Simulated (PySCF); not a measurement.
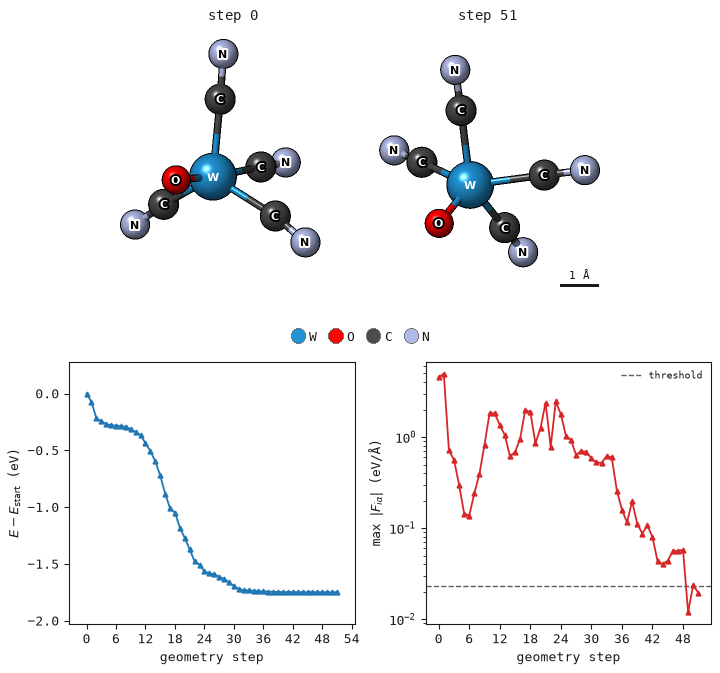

First and last geometry of a relaxation of WC₄N₄O (charge −1, multiplicity 2), with the history of the run. Style: ball-and-stick. Shown at a tilt.

These are results of UKS r2SCAN, W def2-SVP with ECP60, O def2-SVP, C def2-SVP, N def2-SVP; non-relativistic Hamiltonian with scalar-relativistic core potentials; density fitting in PySCF, not measurements. 

**Read the history and describe the run.**

It converged. An N atom moves most after the best rigid fit: 2.47 Å. By element the largest moves are N 2.47 Å, C 1.66 Å, O 1.31 Å, W 0.29 Å. Among the contacts that change: C–W 2.263 → 2.126 Å, C–N 1.222 → 1.172 Å, O–W 1.743 → 1.696 Å, C–W 2.080 → 2.124 Å. Bond angles that change, for instance: O–W–C 176.1° → 109.5°, C–W–C 81.2° → 141.7°, C–W–C 115.2° → 83.7°. Over 51 geometry steps the energy falls by 1.748 eV. Largest force component: 4.5 eV/Å at the start, 0.02 eV/Å at the end.

```csv
step,"E − E(0), eV","largest force component, eV/Å"
0,0.0000,4.5429
1,-0.0743,4.9688
2,-0.2183,0.7154
3,-0.2430,0.5644
4,-0.2695,0.2993
5,-0.2779,0.1446
6,-0.2819,0.1378
7,-0.2864,0.2420
8,-0.2923,0.3943
9,-0.3137,0.8269
10,-0.3382,1.8429
12,-0.4368,1.3565
14,-0.5978,0.6161
16,-0.8800,0.9602
19,-1.1800,0.8548
21,-1.3721,2.3870
23,-1.5048,2.4604
25,-1.5814,1.0332
27,-1.6118,0.6338
29,-1.6624,0.6849
32,-1.7303,0.5199
34,-1.7365,0.5980
36,-1.7414,0.1592
38,-1.7454,0.1971
40,-1.7472,0.0873
42,-1.7480,0.0800
45,-1.7482,0.0439
47,-1.7482,0.0564
49,-1.7484,0.0120
51,-1.7485,0.0196
```

Limits of the set-up: the basis has no diffuse functions, which an anion needs.

Timing: the PySCF run behind this (10 atoms in its input) took 8.8 min of wall time on 4 threads of Intel Xeon 6975P-C (Granite Rapids). The host was shared with other jobs, which can slow a run.
